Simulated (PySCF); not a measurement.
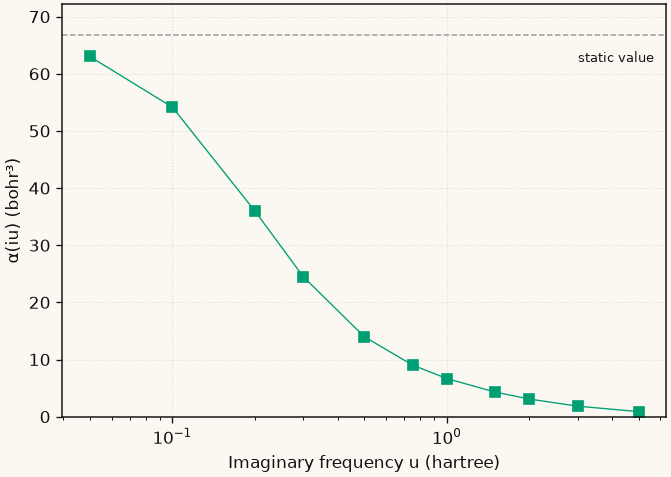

Dipole polarisability at imaginary frequency of Cm⁺ ([Rn] 5f⁷ 7s²). Coupled response at the BP86 level; PySCF, ANO-RCC-VTZP, spin-free X2C-1e, unrestricted single determinants, no spin-orbit coupling.

> Give the static polarisability, its fall-off and C₆.

The static dipole polarisability is 66.8 bohr³; α(iu) falls to half of it near u = 0.22 hartree. The Casimir–Polder integral gives C₆ = 790 hartree bohr⁶ for two such species.

Known limits: basis without added diffuse functions.
